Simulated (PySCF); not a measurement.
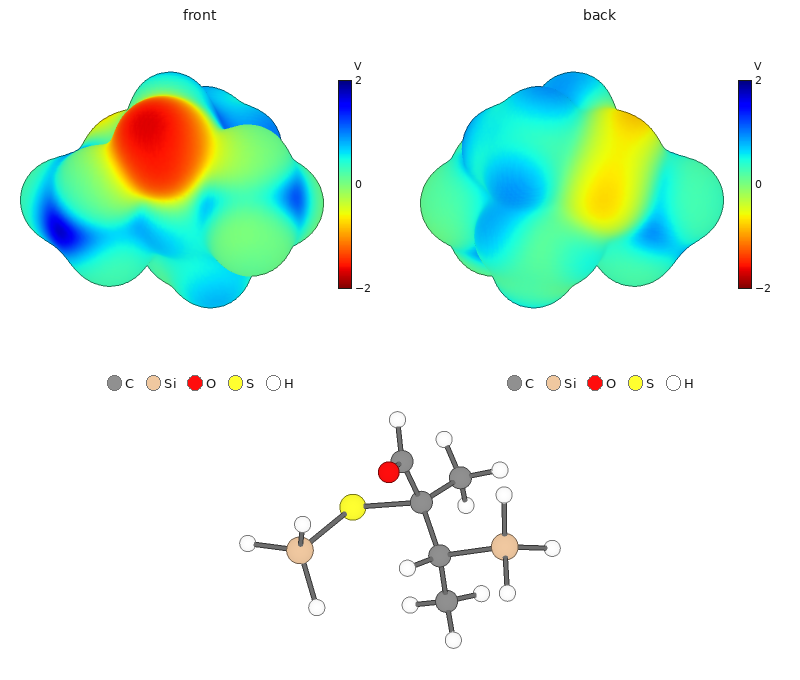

The picture shows: C5H14OSSi2. The electrostatic potential painted on the density surface at 0.002 e/bohr³, seen from the front and from behind; the colour scale runs from red (negative) to blue (positive). The bare structure is drawn below in the same view.

Geometry: GFN2-xTB.

The calculation used PBE0/pcSseg-1, SCF density, gas phase, non-relativistic in PySCF 2.14.0.

```xyz
23

C    -0.9812   -0.7058   -1.5356
C    -0.3990    0.3351   -0.5847
Si   -1.5836    1.8302   -0.3770
C     0.0022   -0.2493    0.7542
C    -1.1292   -0.8661    1.5546
C     0.8559    0.6691    1.5674
O     1.4579    1.6209    1.1343
S     1.3384   -1.5684    0.6128
Si    2.8378   -0.7639   -0.7109
H    -1.9565   -1.0486   -1.1978
H    -0.3247   -1.5726   -1.6152
H    -1.1027   -0.2763   -2.5275
H     0.5180    0.7313   -1.0379
H    -1.2166    2.6400    0.7794
H    -2.9483    1.3208   -0.2051
H    -1.5108    2.6083   -1.6130
H    -1.5738   -1.6929    1.0077
H    -0.7519   -1.2520    2.4998
H    -1.8926   -0.1169    1.7575
H     0.9621    0.3528    2.6216
H     2.2950   -0.7562   -2.0661
H     3.2224    0.5572   -0.2499
H     3.8764   -1.7697   -0.5584
```

Where is the surface potential most negative and most positive?

Answer. The most negative region (about −1.6 V) lies over O7, the most positive (about +1.5 V) over Si9. O7 is a likely acceptor of a hydrogen bond.

What dipole moment does the calculation give?

Answer. Its dipole moment is 1.69 D.

The PBE0/pcSseg-1 NMR shielding run behind this (23 atoms in its input) took 87 s of wall time on one thread of Arm Neoverse V1, with a peak memory of 1.1 GiB. The host was shared with other jobs, which can slow a run.
